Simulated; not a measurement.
## Run report: CH5AlBCl, phonon calculation

- system: CH5AlBCl, SMILES [BH2][Al]([CH3])[Cl]
- method: RKS LDA/cc-pVDZ

It belongs to a series of runs on one base structure; here: vibrations at the highest image of the band.

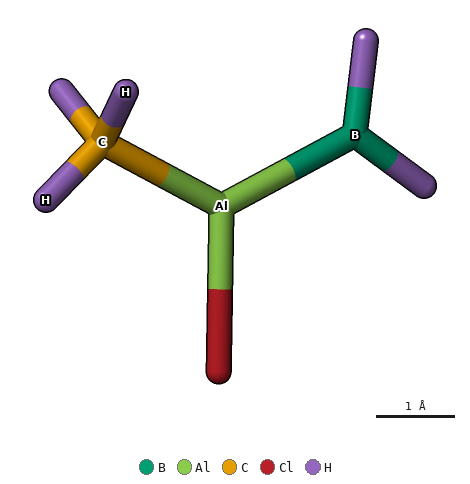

The input geometry (stick view, seen at a tilt). Sticks mark near contacts.

### Input
```yaml
crystal:
  periodic: [false, false, false]
  atoms:
    - { symbol: B, position_ang: [-0.154749, 1.998547, -0.579994] }
    - { symbol: Al, position_ang: [0.270171, -0.097445, -0.503727] }
    - { symbol: C, position_ang: [-0.13743, -1.375701, 0.904153] }
    - { symbol: Cl, position_ang: [1.278627, -0.906551, -2.214552] }
    - { symbol: H, position_ang: [-0.730773, 2.58661, 0.323938] }
    - { symbol: H, position_ang: [0.169691, 2.674467, -1.543324] }
    - { symbol: H, position_ang: [-1.23765, -1.434951, 1.07101] }
    - { symbol: H, position_ang: [0.2361, -2.394596, 0.669439] }
    - { symbol: H, position_ang: [0.306011, -1.050391, 1.873056] }
basis:
  gaussian: { orbitals: cc-pVDZ }
hamiltonian:
  xc: lda
phonons: {}
```

Machine: 1 thread of Intel Xeon (Granite Rapids), 128 GiB of memory available, shared host.

Launch command:
```bash
dft run input.yaml --threads 1 --pin off --max-ram 2048MiB --backend cpu --events-out ev --progress --plain --runs-dir out
```

### Log
```
Engine: dft, x86_64-unknown-linux-gnu
Functional definition: SPW92
  exchange = slater_x
  correlation = pw_c
1141 factors; their error is unknown
mean field evaluation 1: about -20817.1167 eV, gradient 6.0e1 eV
mean field evaluation 2: about -20786.2109 eV, gradient 9.1e1 eV
mean field evaluation 4: about -20826.4454 eV, gradient 7.7e0 eV
mean field evaluation 8: about -20826.6538 eV, gradient 2.6e-1 eV
mean field evaluation 16: about -20826.5962 eV, gradient 4.5e-4 eV
mean field -20826.59617323 eV, -765.3632925925 hartree, gradient 2.4e-5 eV, S^2 0.000000; 0 other end points of the search recorded, 0 dependent functions left out
the calculation of the forces begins
reference -20826.59621103 eV, -765.3632939815 hartree; 23, 23 occupied and 66, 66 virtual orbitals, 1141 factors
these checks for a lower state are left out or cut short: stability, starts, cluster_reference, orbital_swaps, neighbouring_geometries, increment
1141 factors; their error is unknown
mean field -20826.59613632 eV, -765.3632912358 hartree, gradient 1.1e-6 eV, S^2 0.000000; 0 other end points of the search recorded, 0 dependent functions left out
[... from here on the field's lines of each further geometry are left out, up to the last ...]
the calculation of the forces begins
reference -20826.59612989 eV, -765.3632909994 hartree; 23, 23 occupied and 66, 66 virtual orbitals, 1141 factors
these checks for a lower state are left out or cut short: stability, starts, cluster_reference, orbital_swaps, neighbouring_geometries, increment
1141 factors; their error is unknown
mean field -20826.59610302 eV, -765.3632900120 hartree, gradient 1.1e-6 eV, S^2 0.000000; 0 other end points of the search recorded, 0 dependent functions left out
the calculation of the forces begins
reference -20826.59614082 eV, -765.3632914011 hartree; 23, 23 occupied and 66, 66 virtual orbitals, 1141 factors
WARN: phonons: modes at or below zero, which the zero-point energy, F, S and C_V leave out: 1, the lowest at -182.87 cm⁻¹. A minimum has none, and a first-order saddle one
Total energy: -20826.59621103 eV, -765.3632939815 hartree
Atom 0 at    -0.154749     1.998547    -0.579994 Å, force     0.000485    -0.012353    -0.001678 eV/Å
Atom 1 at     0.270171    -0.097445    -0.503727 Å, force     0.000449     0.003827    -0.005219 eV/Å
Atom 2 at    -0.137430    -1.375701     0.904153 Å, force    -0.001689     0.001497     0.006968 eV/Å
Atom 3 at     1.278627    -0.906551    -2.214552 Å, force    -0.001719     0.000708     0.003002 eV/Å
Atom 4 at    -0.730773     2.586610     0.323938 Å, force    -0.001268     0.002185     0.002742 eV/Å
Atom 5 at     0.169691     2.674467    -1.543324 Å, force     0.001553     0.005310    -0.000968 eV/Å
Atom 6 at    -1.237650    -1.434951     1.071010 Å, force     0.001492     0.000437    -0.001944 eV/Å
Atom 7 at     0.236100    -2.394596     0.669439 Å, force     0.000621    -0.000853    -0.000610 eV/Å
Atom 8 at     0.306011    -1.050391     1.873056 Å, force     0.000077    -0.000759    -0.002293 eV/Å
Dipole moment:    -0.208396     0.114978     0.376370 e Å
Vibrations: -182.87 14.47 125.93 154.63 166.48 427.74 523.78 552.83 580.02 670.85 684.40 788.52 1070.97 1131.94 1333.12 1336.41 2498.60 2594.64 2954.41 3040.90 3078.47 cm⁻¹, zero-point energy 1.471018 eV
```

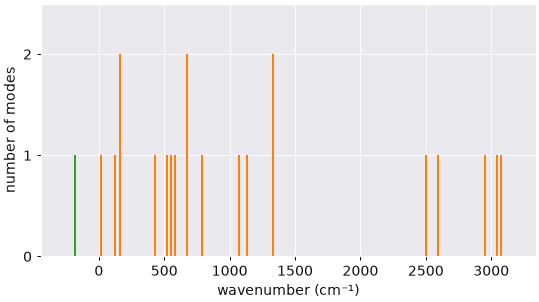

Harmonic vibrational wavenumbers from the force constants; neighbouring modes closer than 15 cm⁻¹ are counted in one stick, and imaginary ones are drawn at negative wavenumbers. 21 modes from 183i to 3078 cm⁻¹, 1 imaginary beyond 8i (183i cm⁻¹): a first-order saddle point, if the geometry is stationary.

### Results in brief

- outcome: converged
- total energy: −20826.5962 eV
- mean-field energy: −20826.5962 eV
- largest force (length of the vector): 0.012 eV/Å
- wall time: 48 s
- peak memory: 0.14 GiB
